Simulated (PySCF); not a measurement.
## Electronic structure of C₇H₅FO (SMILES O=Cc1ccc(F)cc1) in real space

Input file:

```
{"job": {"kind": "nmr", "xc": "PBE0", "basis": "pcSseg-1", "solvent": "dimethylsulfoxide", "pop": false}, "charge": 0, "multiplicity": 1}
O     -3.064183     0.194614    -0.981177
C     -2.372682    -0.032105    -0.031176
C     -0.883281    -0.010489    -0.017443
C     -0.168084    -1.168440    -0.300992
C      1.214855    -1.156292    -0.281226
C      1.865991     0.025223     0.024625
F      3.212700     0.041978     0.048172
C      1.175371     1.189956     0.307366
C     -0.207371     1.166211     0.284685
H     -2.816645    -0.287181     0.955719
H     -0.695254    -2.078843    -0.542552
H      1.786605    -2.043865    -0.500534
H      1.716974     2.093574     0.537388
H     -0.764995     2.065658     0.497146
```

Command:

```sh
OMP_NUM_THREADS=1 python ens_run.py task.json out
```

Geometry: GFN2-xTB.

The calculation used PBE0/pcSseg-1, SCF density, in a dimethylsulfoxide solvent model, non-relativistic in PySCF 2.14.0.

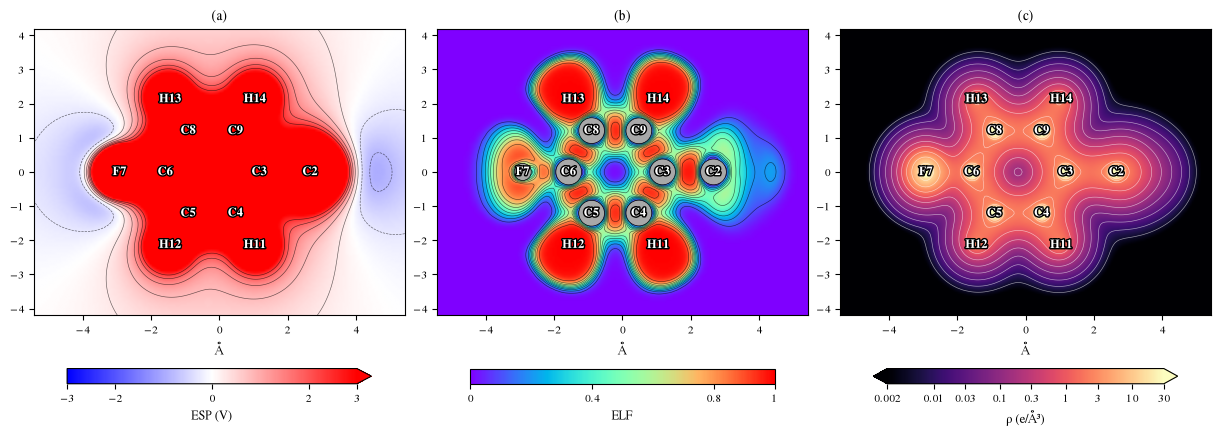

Figure 1. (a) molecular electrostatic potential; (b) electron localisation function; (c) total electron density on the plane of atoms C3, C4 and C5. Grey discs cover the atomic cores in the ELF map.

**What does the map show?**

Atoms in the plane: C, F and H.
C–F (1.35 Å): the density is about 2.3 e/Å³ at the midpoint, with its minimum of 1.7 e/Å³ about 0.5 Å from C; the ELF peaks at about 0.85 between the atoms; a shared but strongly polarised pair.
C–C (1.38 Å): ρ is about 2.1 e/Å³ halfway; the ELF peaks at about 0.95 between the atoms: localised, covalent bonding.
C–H (1.08 Å): ρ at the midpoint is about 2.1 e/Å³; the ELF climbs to about 1 towards the hydrogen, as it does in any bond to H (a covalent bond by its length).
C–C (1.49 Å): the density is about 1.8 e/Å³ at the midpoint; the ELF peaks at about 0.95 between the atoms; localised, covalent bonding.
The ELF also peaks beside F7, away from the bonds: lone-pair regions.
In this plane, outside the dense part of the molecule, the potential is most negative (−1.0 V) near O1, which lies off the plane.

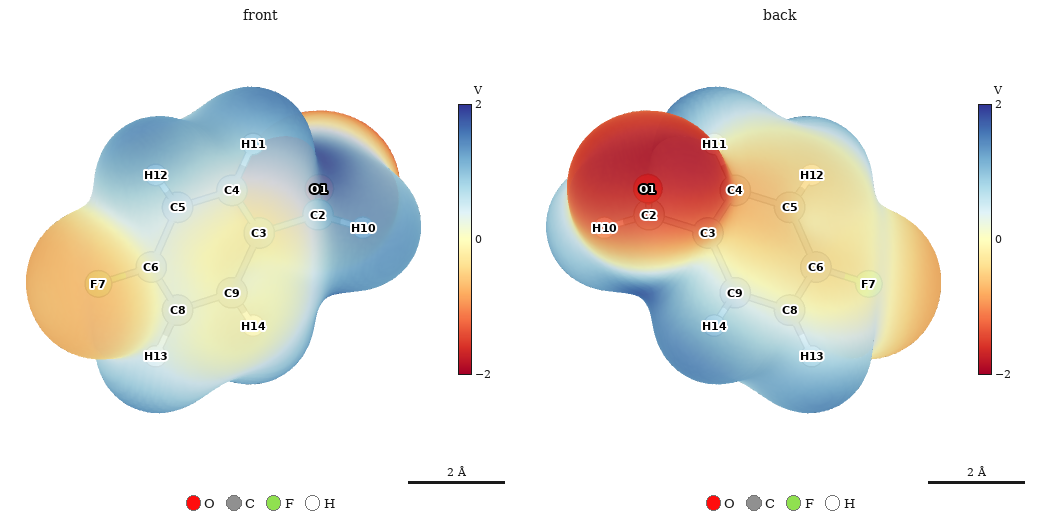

Figure 2. The electrostatic potential painted on the density surface at 0.002 e/bohr³, seen from the front and from behind; red is negative and blue positive.

**Where is the surface potential most negative and most positive?**

The most negative region (about −1.8 V, or −42 kcal/mol for a unit charge) lies over O1, the most positive (about +1.7 V, or +39 kcal/mol for a unit charge) over the π face of C2. O1 is a likely acceptor of a hydrogen bond.

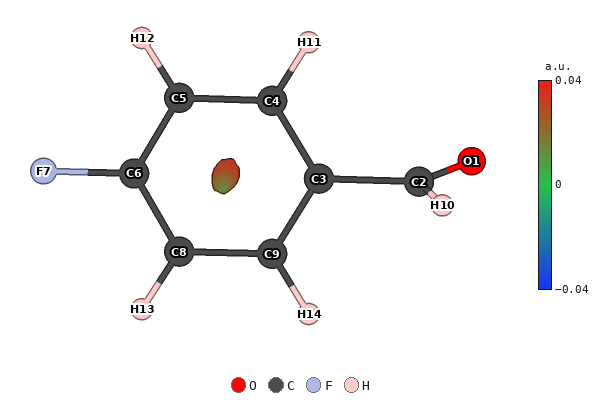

Figure 3. Non-covalent interaction (NCI) plot: the surface where the reduced density gradient is 0.6, for densities under 0.05 a.u., coloured by sign(λ₂)ρ; seen at a tilt.

**Identify the weak interactions.**

Inside the ring or cage of C3, C4, C5, C6, C8 and C9: steric crowding (red).

The PBE0/pcSseg-1 NMR shielding run behind this (14 atoms in its input) took 26 s of wall time on one thread of Arm Neoverse V1, with a peak memory of 0.89 GiB. The host was shared, so the time is rough.
